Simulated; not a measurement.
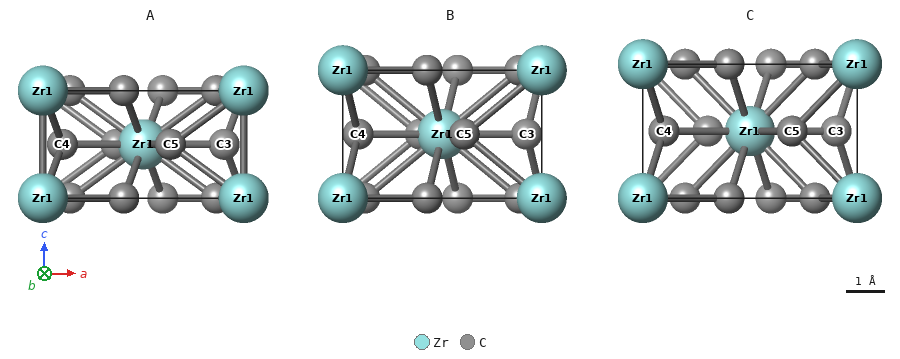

3 geometries from one relaxation of solid ZrC4 (a generated structure, set up in I4/m) (coarse preliminary run), in shuffled order. The picture is a ball-and-stick view of the conventional cell (2 times the calculation's cell), seen along the b axis. Lengths and directions refer to the drawn axes.

Computed with DFT PBE, scalar-relativistic, plane waves, PAW. Set-up: plane-wave cutoff 420 eV; k-point mesh 6 × 6 × 6; occupations gaussian; smearing width 0.1 eV; no spin polarisation; cell and atoms relaxed; force threshold 0.04 eV/Å; at most 70 steps.

Put them in the order of the run, from the start to the converged end.

C, A, B. They are steps 0, 4, 11, at +5.808 eV per cell of the calculation, +1.916 eV per cell of the calculation relative to the last. Over 10 accepted moves (11 points after the start) the energy falls by 5.808 eV per cell of the calculation. The largest force component goes from 0.55 to 0.028 eV/Å. The pressure goes from −27.49 to −0.03 GPa. The SCF was repeated once at an unchanged geometry on a basis and grid sized afresh for the cell, which shifted the energy by 9.4 meV per cell of the calculation at most. The largest moves relative to the cell, 0.48 Å, are those of C atoms. Zr stays in place. Cell: a = b 5.774 → 5.360 Å (−7.2 %), c 3.608 → 3.445 Å (−4.5 %). Volume −17.7 %. Some distances before and after: C–C 2.543 → 1.441 Å, C–C 2.547 → 2.001 Å, C–Zr 2.584 → 2.345 Å, Zr–Zr 3.608 → 3.445 Å. New near contacts form, among them: C–C (2.54 → 1.44 Å). Among the angles between lasting bonds that change: Zr–C–Zr 88.9° → 78.0°, Zr–C–Zr 119.8° → 109.7°. The space group stays I4/m (No. 87). Cost: 28 s on 1 thread of Arm Neoverse V2, on a shared host, peak memory 0.34 GiB.
